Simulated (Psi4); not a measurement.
# AgBr (silver bromide) at MP3/def2-TZVPPD (core potential)

Aim: the energy change on altering one bond length of AgBr (silver bromide) at MP3/def2-TZVPPD (core potential), from 2 runs. 

The calculation is run with Psi4 1.11.

### 1 The structure to begin with

AgBr: 2 atoms, total charge 0, spin state singlet. As SMILES, `[Br][Ag]`. The shape is that of a PBE0-D4/def2-TZVP optimisation.

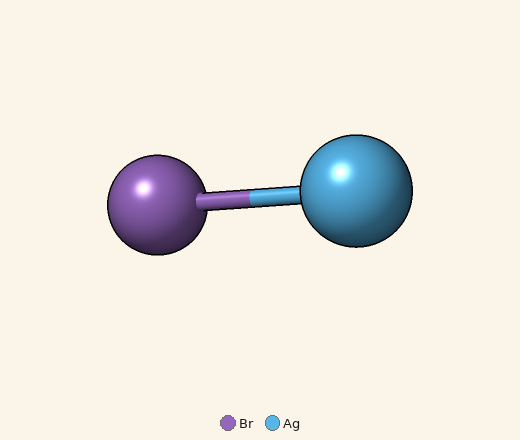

Viewed from a chosen angle; bromine purple, silver blue.

### 2 A single-point energy at MP3/def2-TZVPPD (core potential)

The input, job.inp:

```
memory 1600 mb

molecule mol {
  Br     1.040000    -0.393400     0.519100
  Ag    -1.010500     0.333200    -0.515000
  units angstrom
  symmetry c1
  no_reorient
  no_com
}

set basis def2-TZVPPD
set reference rhf
set puream true
set e_convergence 1e-09
set d_convergence 1e-08
set scf_type pk
set num_frozen_docc 9
set mp_type conv

E = energy('mp3')
print_variables()
```

The run is started by

```bash
$ psi4 job.inp job.out -n 1
```

job.out, shortened:

```text
[...]
    !!!  WARNING: ECP capability is in beta. Please check occupations closely.  !!!
[...]
  Running in c1 symmetry.
[...]
  Nuclear repulsion =  146.096271453282725
[...]
  Multiplicity = 1
[...]
  Nalpha       = 27
  Nbeta        = 27
[...]
    Number of basis functions: 113
[...]
   @RHF iter   1: -2718.27722553911963   -1.89644e+00   1.14508e-02 ADIIS/DIIS
[...]
   @RHF iter  12: -2718.58974037647386   -1.59162e-11   6.19419e-09 DIIS
[...]
    Orbital Energies [Eh]
    ---------------------
    Doubly Occupied:
       1A   -489.948334     2A    -65.090666     3A    -58.445399
       4A    -58.444887     5A    -58.444887     6A     -9.763254
       7A     -7.372933     8A     -7.370039     9A     -7.370039
      10A     -4.382979    11A     -3.114289    12A     -3.112929
      13A     -3.112929    14A     -3.109548    15A     -3.109548
      16A     -2.839632    17A     -2.837083    18A     -2.837083
      19A     -0.926464    20A     -0.571963    21A     -0.568679
      22A     -0.568679    23A     -0.561552    24A     -0.561552
      25A     -0.376408    26A     -0.357457    27A     -0.357457
[...]
  @RHF Final Energy: -2718.58974037647386
   => Energetics <=
    Nuclear Repulsion Energy =            146.0962714532827249
    One-Electron Energy =               -4138.2586818680911165
    Two-Electron Energy =                1273.5726700383345360
    Total Energy =                      -2718.5897403764738556
[...]
 Multipole Moments:
 ------------------------------------------------------------------------------------
     Multipole            Electronic (a.u.)      Nuclear  (a.u.)        Total (a.u.)
 ------------------------------------------------------------------------------------
 L = 1.  Multiply by 2.5417464519 to convert [e a0] to [Debye]
 Dipole X            :        -34.8627411           32.5042342           -2.3585069
 Dipole Y            :         14.8919039          -14.0561609            0.8357430
 Dipole Z            :        -17.0319517           15.8425190           -1.1894328
 Magnitude           :                                                    2.7705182
[...]
	SCS-MP2 Total Energy (a.u.)        : -2719.44781670909197
	SOS-MP2 Total Energy (a.u.)        : -2719.40903338093995
[...]
	SOS-PI-MP2 Total Energy (a.u.)     : -2719.47205591974534
[...]
	MP2 Total Energy (a.u.)            : -2719.52538336539601
[...]
	SCS-MP3 Total Energy (a.u.)        : -2719.43837862520195
[...]
	MP3 Total Energy (a.u.)            : -2719.48763102983548
[...]
```

Run time: 13 s. Hardware: 1 thread of Intel Xeon 6975P-C (Granite Rapids), shared host; peak memory 1.2 GiB.

### 3 The distorted shape, same level

The input, job.py:

```python
import psi4

psi4.set_memory('1600 MB')
psi4.set_num_threads(1)
psi4.core.set_output_file('output.dat', False)

geom = psi4.geometry("""
0 1
Br     2.54653067    -0.94937384     1.27407225
Ag    -1.90956825     0.62965674    -0.97320895
units au
symmetry c1
no_reorient
no_com
""")

psi4.set_options({
    'reference': 'rhf',
    'puream': True,
    'e_convergence': 1e-09,
    'd_convergence': 1e-08,
    'scf_type': 'pk',
    'num_frozen_docc': 9,
    'mp_type': 'conv',
})

energy_value, wavefunction = psi4.energy("mp3/def2-TZVPPD", molecule=geom, return_wfn=True)
print(f'total energy {energy_value:.8f} hartree = {energy_value * 27.211386:.5f} eV')
```

The run is started by

```bash
$ python job.py
```

output.dat, shortened:

```text
[...]
  Running in c1 symmetry.
[...]
  Nuclear repulsion =  127.040727589088533
[...]
  Multiplicity = 1
[...]
  Nalpha       = 27
  Nbeta        = 27
[...]
    Number of basis functions: 113
[...]
   @RHF iter   1: -2718.26417551474015   -2.01050e+00   1.14495e-02 DIIS/ADIIS
[...]
   @RHF iter  13: -2718.58381159193277   -6.36646e-12   3.40161e-09 DIIS
[...]
    Orbital Energies [Eh]
    ---------------------
    Doubly Occupied:
       1A   -489.932558     2A    -65.074399     3A    -58.429212
       4A    -58.428627     5A    -58.428627     6A     -9.746338
       7A     -7.355776     8A     -7.353094     9A     -7.353094
      10A     -4.397401    11A     -3.097212    12A     -3.096012
      13A     -3.096012    14A     -3.092604    15A     -3.092604
      16A     -2.853634    17A     -2.853634    18A     -2.852708
      19A     -0.898274    20A     -0.579061    21A     -0.579061
      22A     -0.578975    23A     -0.578439    24A     -0.578439
      25A     -0.357563    26A     -0.342249    27A     -0.342249
[...]
  @RHF Final Energy: -2718.58381159193277
   => Energetics <=
    Nuclear Repulsion Energy =            127.0407275890885330
    One-Electron Energy =               -4100.5133601152792835
    Two-Electron Energy =                1254.8888209342585469
    Total Energy =                      -2718.5838115919323172
[...]
 Multipole Moments:
 ------------------------------------------------------------------------------------
     Multipole            Electronic (a.u.)      Nuclear  (a.u.)        Total (a.u.)
 ------------------------------------------------------------------------------------
 L = 1.  Multiply by 2.5417464519 to convert [e a0] to [Debye]
 Dipole X            :        -55.7628592           52.8467767           -2.9160825
 Dipole Y            :         22.2979280          -21.2646063            1.0333216
 Dipole Z            :        -27.5721852           26.1015587           -1.4706265
 Magnitude           :                                                    3.4254975
[...]
	SCS-MP2 Total Energy (a.u.)        : -2719.43196959843999
	SOS-MP2 Total Energy (a.u.)        : -2719.39460943871427
[...]
	SOS-PI-MP2 Total Energy (a.u.)     : -2719.45697850385113
[...]
	MP2 Total Energy (a.u.)            : -2719.50668991789280
[...]
	SCS-MP3 Total Energy (a.u.)        : -2719.42390455208260
[...]
	MP3 Total Energy (a.u.)            : -2719.47442973246280
[...]
```

On the terminal:

```text
total energy -2719.47442973 hartree = -74000.66842 eV
```

It took 13 s on 1 thread of Intel Xeon 6975P-C (Granite Rapids), shared host; peak memory 1.2 GiB.

### 4 What came out

At MP3/def2-TZVPPD (core potential), 9 core orbitals frozen:

| quantity | value |
| --- | --- |
| first shape: total energy | -2719.48763 Eh |
| first shape: HOMO energy (Hartree–Fock orbitals) | -9.73 eV |
| first shape: LUMO energy (Hartree–Fock orbitals) | -0.51 eV |
| first shape: HOMO–LUMO gap (Hartree–Fock orbitals) | 9.22 eV |
| first shape: correlation energy (9 core orbitals frozen) | -897.9 mEh |
| distorted shape: total energy | -2719.47443 Eh |
| distorted shape: HOMO energy (Hartree–Fock orbitals) | -9.31 eV |
| distorted shape: LUMO energy (Hartree–Fock orbitals) | -0.94 eV |
| distorted shape: HOMO–LUMO gap (Hartree–Fock orbitals) | 8.37 eV |
| distorted shape: correlation energy (9 core orbitals frozen) | -890.6 mEh |
| energy change with the Br1–Ag2 bond stretched from 2.409 to 2.770 Å | 0.359 eV |

**Reading.** With the Br1–Ag2 bond stretched from 2.409 to 2.770 Å the energy rises by 0.36 eV (34.7 kJ/mol). The first shape isn't relaxed at this level, so the change isn't measured from a minimum.
